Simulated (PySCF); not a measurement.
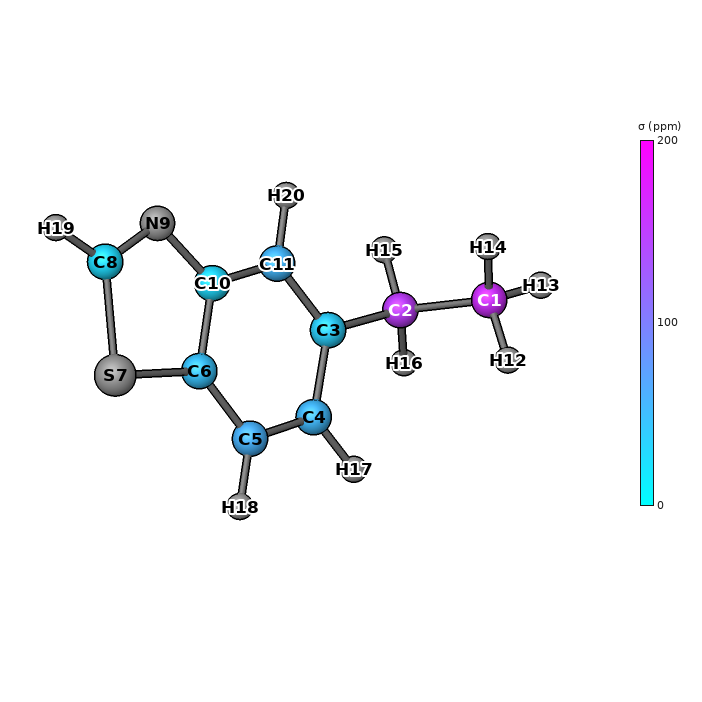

Atoms are coloured by their isotropic NMR shieldings (C only, the others grey). The computed structure is the end point of a PBE0-D3(BJ)/def2-SVP optimisation. No frequency run is at hand to confirm it as a minimum. Level of theory: GIAO PBE0/pcSseg-1 NMR shielding, non-relativistic, gas phase (PySCF 2.14.0).

List the isotropic NMR shieldings of the C atoms.

| atom | σ (ppm) |
| --- | --- |
| C1 | 163.0 |
| C2 | 150.9 |
| C3 | 35.9 |
| C4 | 52.8 |
| C5 | 57.8 |
| C6 | 46.0 |
| C8 | 26.9 |
| C10 | 27.6 |
| C11 | 54.2 |

Cost: the PBE0/pcSseg-1 NMR shielding run behind this (20 atoms in its input) took 37 s (wall time) on 2 threads of AMD EPYC 9R45, with a peak memory of 1.9 GiB. The host was shared with other jobs, which can slow a run.
